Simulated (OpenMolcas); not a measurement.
**quartet BNH3: a chain of runs**

We compute the energy (UHF/STO-3G), then a single-point energy (CASSCF(3,3)/STO-3G), then a single-point energy (CASPT2(3,3)/STO-3G), then a single-point energy (SC-NEVPT2(3,3)/STO-3G), then the energy (MRCI(3,3)/STO-3G) of quartet BNH3. 

The calculation is run with OpenMolcas 26.06.

**1. The structure to begin with**

The species is BNH3 (5 atoms), meant as a quartet with charge 0. SMILES of the parent species: `B[NH]`. The shape is that of a PBE0-D4/def2-TZVP optimisation. That shape belongs to the parent species and isn't relaxed for this state.

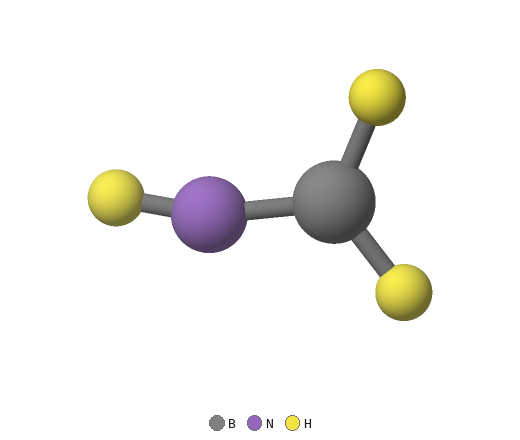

Viewed from a chosen angle; boron grey, nitrogen purple, hydrogen yellow.

**2. The energy at UHF/STO-3G (run 1)**

Contents of step1.input:

```
&gateway
  baslib = $CurrDir
  coord
  5
  angstrom
  B       -0.310800      -0.370100      -0.091600
  N        0.531200       0.655200      -0.019800
  H       -0.414800      -1.107400       0.862500
  H       -0.964100      -0.573100      -1.081900
  H        1.208400       1.321700       0.289300
  basis = STO-3G
  group = NoSym

&seward

&scf
  uhf
  spin = 4
  scramble = 0.25
  prorbitals = 1 1
```

The basis set STO-3G is read from a file made from the Basis Set Exchange's data (not shown).

Run with:

```
$ export MOLCAS_MEM=1860
$ pymolcas step1.input > step1.log
```

The program printed:

```text
--- Start Module: gateway ---
[...]
--- Stop Module: gateway /rc=_RC_ALL_IS_WELL_ ---
--- Start Module: seward ---
[...]
      Basis functions           13
--- Stop Module: seward /rc=_RC_ALL_IS_WELL_ ---
--- Start Module: scf ---
[...]
       Convergence after  14 Iterations
[...]
::    Total SCF energy                                -79.5823230085
[...]
      Total spin, S                                     1.5052420328
[...]
      Total electronic charge=   15.000000
      Total            charge=   -0.000000
[...]
      Dipole Moment (debye):
      Origin of the operator (angstrom)=    0.1371    0.1690   -0.0433
                   X=  3.1728E+00               Y=  3.6396E+00               Z=  6.2675E-01           Total=  4.8689E+00
      Quadrupole Moment (debye*angstrom):
[...]
--- Stop Module: scf /rc=_RC_ALL_IS_WELL_ ---
[...]
```

Wall time 1.5 s (1 thread of Arm Neoverse V2, shared host); peak memory 0.37 GiB.

**3. The energy at CASSCF(3,3)/STO-3G (run 2)**

Contents of step2.input:

```
* BH3N CASSCF
&GATEWAY
BASLIB=$CurrDir
COORD
5
angstrom
B       -0.310800      -0.370100      -0.091600
N        0.531200       0.655200      -0.019800
H       -0.414800      -1.107400       0.862500
H       -0.964100      -0.573100      -1.081900
H        1.208400       1.321700       0.289300
BASIS=STO-3G
GROUP=NoSym
&SEWARD
&RASSCF
FILEORB=$CurrDir/step1.UnaOrb
SPIN=4
NACTEL=3 0 0
INACTIVE=6
RAS2=3
ORBLISTING=Nothing
```

The basis set STO-3G is read from a file made from the Basis Set Exchange's data (not shown).

Run with:

```
$ export MOLCAS_MEM=1860
$ pymolcas step2.input > step2.log
```

The program printed:

```text
--- Start Module: gateway ---
[...]
--- Stop Module: gateway /rc=_RC_ALL_IS_WELL_ ---
--- Start Module: seward ---
[...]
      Basis functions           13
--- Stop Module: seward /rc=_RC_ALL_IS_WELL_ ---
--- Start Module: rasscf ---
[...]
      Number of active orbitals                  3
[...]
      Spin quantum number                      1.5
[...]
      Active orbitals                            3
[...]
      Number of CSFs                             1
[...]
      Number of root(s) required                 1
[...]
      Convergence after 10 iterations
[...]
      printout of CI-coefficients larger than  0.05 for root  1
      energy=     -79.573607
      conf/sym  111     Coeff  Weight
             1  uuu   1.00000 1.00000
      Natural orbitals and occupation numbers for root  1
      sym 1:   1.000000   1.000000   1.000000
      ************************************************************************************************************************
      *                                                    Final results                                                     *
[...]
::    RASSCF root number  1 Total energy:    -79.57360748
[...]
      Total electronic charge=   15.000000
      Total            charge=   -0.000000
[...]
      Dipole Moment (debye):
      Origin of the operator (angstrom)=    0.1371    0.1690   -0.0433
                   X=  3.1439E+00               Y=  3.6119E+00               Z=  6.1245E-01           Total=  4.8275E+00
      Quadrupole Moment (debye*angstrom):
[...]
--- Stop Module: rasscf /rc=_RC_ALL_IS_WELL_ ---
[...]
```

It took 1.4 s on 1 thread of Arm Neoverse V2, shared host; peak memory 0.37 GiB.

**4. A single-point energy at CASPT2(3,3)/STO-3G (run 3)**

Contents of step3.input:

```
>>> EXPORT MOLCAS_PRINT=2
&gateway
baslib=$CurrDir
coord
5
angstrom
B       -0.310800      -0.370100      -0.091600
N        0.531200       0.655200      -0.019800
H       -0.414800      -1.107400       0.862500
H       -0.964100      -0.573100      -1.081900
H        1.208400       1.321700       0.289300
basis=STO-3G
group=NoSym
&seward
&rasscf
fileorb=$CurrDir/step2.RasOrb
spin=4
nactel=3 0 0
inactive=6
ras2=3
orblisting=Nothing
&caspt2
imaginary=0.1
frozen=2
```

The basis set STO-3G is read from a file made from the Basis Set Exchange's data (not shown).

Run with:

```
$ export MOLCAS_MEM=1860
$ pymolcas step3.input > step3.log
```

The program printed:

```text
--- Start Module: gateway ---
[...]
--- Stop Module: gateway /rc=_RC_ALL_IS_WELL_ ---
[...]
      Basis functions           13
[...]
--- Start Module: rasscf ---
[...]
      Number of active orbitals                  3
[...]
      Spin quantum number                      1.5
[...]
      Active orbitals                            3
[...]
      Number of CSFs                             1
[...]
      Number of root(s) required                 1
[...]
      Convergence after  4 iterations
[...]
      printout of CI-coefficients larger than  0.05 for root  1
      energy=     -79.573607
      conf/sym  111     Coeff  Weight
             1  uuu   1.00000 1.00000
      Natural orbitals and occupation numbers for root  1
      sym 1:   1.000000   1.000000   1.000000
      ************************************************************************************************************************
      *                                                    Final results                                                     *
[...]
::    RASSCF root number  1 Total energy:    -79.57360748
[...]
      Total electronic charge=   15.000000
      Total            charge=   -0.000000
[...]
      Dipole Moment (debye):
      Origin of the operator (angstrom)=    0.1371    0.1690   -0.0433
                   X=  3.1439E+00               Y=  3.6119E+00               Z=  6.1244E-01           Total=  4.8275E+00
      Quadrupole Moment (debye*angstrom):
[...]
--- Stop Module: rasscf /rc=_RC_ALL_IS_WELL_ ---
--- Start Module: caspt2 ---
[...]
      E2 (Variational):          -0.0583290986
      Total energy:             -79.6319365781
[...]
      Reference weight:           0.97544
[...]
::    CASPT2 Root  1     Total energy:    -79.63193658
[...]
--- Stop Module: caspt2 /rc=_RC_ALL_IS_WELL_ ---
[...]
```

It took 1.4 s on 1 thread of Arm Neoverse V2, shared host; peak memory 0.37 GiB.

**5. A single-point energy at SC-NEVPT2(3,3)/STO-3G (run 4)**

Contents of step4.input:

```
&GATEWAY
BasLib = $CurrDir
Coord
5
angstrom
B       -0.310800      -0.370100      -0.091600
N        0.531200       0.655200      -0.019800
H       -0.414800      -1.107400       0.862500
H       -0.964100      -0.573100      -1.081900
H        1.208400       1.321700       0.289300
Basis = STO-3G
Group = NoSym
&SEWARD
&RASSCF
FileOrb = $CurrDir/step2.RasOrb
Spin = 4
Nactel = 3 0 0
Inactive = 6
Ras2 = 3
OrbListing = Nothing
&CASPT2
SC-NEVPT2
Frozen = 2
```

The basis set STO-3G is read from a file made from the Basis Set Exchange's data (not shown).

Run with:

```
$ export MOLCAS_MEM=1860
$ pymolcas step4.input > step4.log
```

The program printed:

```text
--- Start Module: gateway ---

                                              &GATEWAY

                       available to each process: 1.9 GB of memory, 1 thread

 Basis Set     1 Label: B.STO-3G
 Basis set is read from library:.
 basistype.tbl is not found

 Basis Set     2 Label: N.STO-3G
 Basis set is read from library:.
 basistype.tbl is not found

 Basis Set     3 Label: H.STO-3G
 Basis set is read from library:.
 basistype.tbl is not found

++    Symmetry information:
      ---------------------

[... 235 lines left out ...]
      Note: transformation to natural orbitals
[... 7 lines left out ...]
      Natural orbitals and occupation numbers for root  1
[... 20 lines left out ...]
      Final state energy(ies):
[... 60 lines left out ...]
      Natural orbitals for root   1 are written to the RASORB.1 file
[... 75 lines left out ...]
 Compute H0 matrices for state    1
[... 14 lines left out ...]
--- Stop Module: caspt2 /rc=-6 ---

.########################.
.# Non-zero return code #.
.########################.

    Timing: Wall=1.26 User=0.96 System=0.27
```

Wall time 1.4 s (1 thread of Arm Neoverse V2, shared host); peak memory 0.37 GiB.

The program stopped with an error.

**6. The energy at MRCI(3,3)/STO-3G (run 5)**

Contents of step5.inp:

```
* BH3N MRCI
>>> EXPORT MOLCAS_PRINT=2

&GATEWAY
 BASLIB
 $CurrDir
 COORD
 5
 angstrom
 B       -0.310800      -0.370100      -0.091600
 N        0.531200       0.655200      -0.019800
 H       -0.414800      -1.107400       0.862500
 H       -0.964100      -0.573100      -1.081900
 H        1.208400       1.321700       0.289300
 BASIS
 STO-3G
 GROUP
 NoSym

&SEWARD

&RASSCF
 FILEORB
 $CurrDir/step2.RasOrb
 SPIN
 4
 NACTEL
 3 0 0
 INACTIVE
 6
 RAS2
 3
 ORBLISTING
 Nothing

&MOTRA
 LUMORB
 FROZEN
 2

&GUGA
 ELECTRONS
 11
 SPIN
 4
 INACTIVE
 4
 ACTIVE
 3
 CIALL
 1

&MRCI
 SDCI
```

The basis set STO-3G is read from a file made from the Basis Set Exchange's data (not shown).

Run with:

```
$ export MOLCAS_MEM=1860
$ pymolcas step5.inp > step5.log
```

The program printed:

```text
--- Start Module: gateway ---
[...]
--- Stop Module: gateway /rc=_RC_ALL_IS_WELL_ ---
[...]
      Basis functions           13
[...]
      Number of active orbitals                  3
[...]
      Spin quantum number                      1.5
[...]
      Active orbitals                            3
[...]
      Number of CSFs                             1
[...]
      Number of root(s) required                 1
[...]
      Convergence after  4 iterations
[...]
      printout of CI-coefficients larger than  0.05 for root  1
      energy=     -79.573607
      conf/sym  111     Coeff  Weight
             1  uuu   1.00000 1.00000
      Natural orbitals and occupation numbers for root  1
      sym 1:   1.000000   1.000000   1.000000
      ************************************************************************************************************************
      *                                                    Final results                                                     *
[...]
::    RASSCF root number  1 Total energy:    -79.57360748
[...]
      Dipole Moment (debye):
      Origin of the operator (angstrom)=    0.1371    0.1690   -0.0433
                   X=  3.1439E+00               Y=  3.6119E+00               Z=  6.1244E-01           Total=  4.8275E+00
      Quadrupole Moment (debye*angstrom):
[...]
--- Start Module: guga ---
[...]
--- Stop Module: guga /rc=_RC_ALL_IS_WELL_ ---
--- Start Module: mrci ---
[...]
       (But an ACPF correction will be computed)
       USE THE DEFAULT ACPF G-VALUE GFAC=  0.18181818181818182
[...]
                      CI ENERGY:   -79.65842939
[...]
                ACPF CORRECTION:    -0.00430428
[...]
      Total electronic charge=   15.000000
      Total            charge=   -0.000000
[...]
     ACPF CORRECTION:     -0.00430428
[...]
  CI State   1     Total energy:    -79.65842939     QDav:     -0.00532078     QACPF:     -0.00430428
[...]
```

Wall time 1.5 s (1 thread of Arm Neoverse V2, shared host); peak memory 0.37 GiB.

**7. What came out**

```
                                                 quantity                value
                          run 1, UHF/STO-3G: total energy         -79.58232 Eh
                         run 1, UHF/STO-3G: dipole moment               4.87 D
    run 1, UHF/STO-3G: HOMO energy (highest over α and β)             -2.83 eV
     run 1, UHF/STO-3G: LUMO energy (lowest over α and β)              3.78 eV
                                  run 1, UHF/STO-3G: ⟨S²⟩                3.771
                  run 2, CASSCF(3,3)/STO-3G: total energy         -79.57361 Eh
run 2, CASSCF(3,3)/STO-3G: dipole moment (CASSCF density)               4.83 D
                  run 3, CASPT2(3,3)/STO-3G: total energy         -79.63194 Eh
run 3, CASPT2(3,3)/STO-3G: dipole moment (CASSCF density)               4.83 D
                    run 5, MRCI(3,3)/STO-3G: total energy         -79.65843 Eh
  run 5, MRCI(3,3)/STO-3G: dipole moment (CASSCF density)               4.83 D
                             run 4, SC-NEVPT2(3,3)/STO-3G  no result (crashed)
```

1 of the 5 runs did not end normally.
